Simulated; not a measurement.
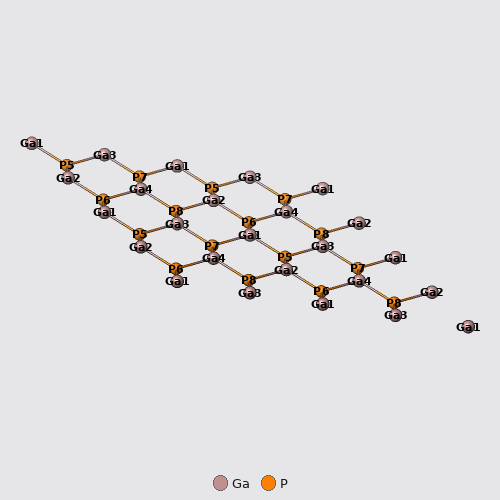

The system is Si on a two-dimensional sheet of GaP of the honeycomb type (8 atoms of substrate and one adsorbate in a 2 × 2 cell); the picture shows it without the atoms that are moved over the map. Si is moved over the surface cell; relaxed at each place: the height of the adsorbate's atoms; substrate rigid; the origin of the map has the adsorbate above Ga1. Places are given modulo a cell vector. The map is drawn in real space over the plane of the surface. Grid: 6 × 6 points; 10 points were computed and 26 follow by symmetry. Places are given in fractions of the 1 × 1 surface cell. All energies are given in eV relative to the lowest grid point. Energies and slopes of some neighbouring points disagree (a jump in structure or state, or too coarse a mesh). The magnetic moment jumps between some neighbouring points. The calculation used DFT PBE+D3(BJ), scalar-relativistic, plane waves, PAW. Settings: cutoff 420 eV, k-mesh 6×6×1, gaussian smearing 0.05 eV, spin-polarised.

Range: position of Si9 along the first surface vector from 0.000 to 0.833; position of Si9 along the second surface vector from 0.000 to 0.833.

What will the energy surface look like?

The lowest grid point is at (0/6, 3/6) of the cell vectors [nearest 1 P at 2.43 Å]. The same energy is found at (3/6, 0/6) of the cell vectors [nearest 1 P at 2.43 Å]; (3/6, 3/6) of the cell vectors [nearest 1 P at 2.43 Å]. The highest grid point, the top site over a surface Ga atom, (0/6, 0/6) of the cell vectors, lies 1.19 eV above the lowest. At the lowest point the adsorbate has 1 P at 2.43 Å as nearest neighbours, at the highest 1 Ga at 2.33 Å. Its relaxed height above the top atom is 1.76 Å at the lowest and 2.33 Å at the highest point.

```csv
"second ↓, first →",0/6,1/6,2/6,3/6,4/6,5/6
5/6,0.88,0.43,0.11,0.11,0.43,0.88
4/6,0.29,0.11,0.08,0.11,0.29,0.52
3/6,0.00,0.11,0.11,0.00,0.18,0.18
2/6,0.29,0.43,0.29,0.18,0.45,0.18
1/6,0.88,0.88,0.52,0.18,0.18,0.52
0/6,1.19,0.88,0.29,0.00,0.29,0.88
```

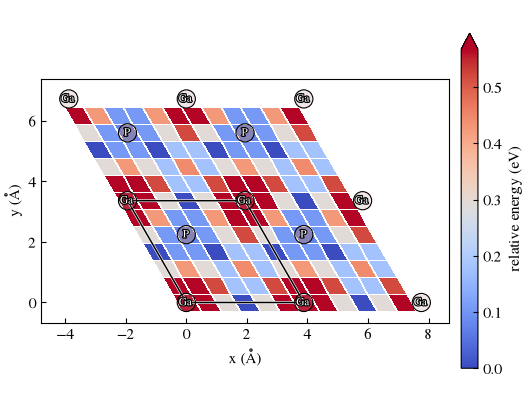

Drawn: one coloured cell a grid point, labelled circles for the atoms of the top layer, the outline of one cell of the 2 × 2 shown, one colour for all values above the top of the scale.

The whole map (10 points run) took 31 min on 2 threads of Intel(R) Xeon(R) 6975P-C (Granite Rapids), with other jobs on the host.

PAW datasets: the set soft_1.
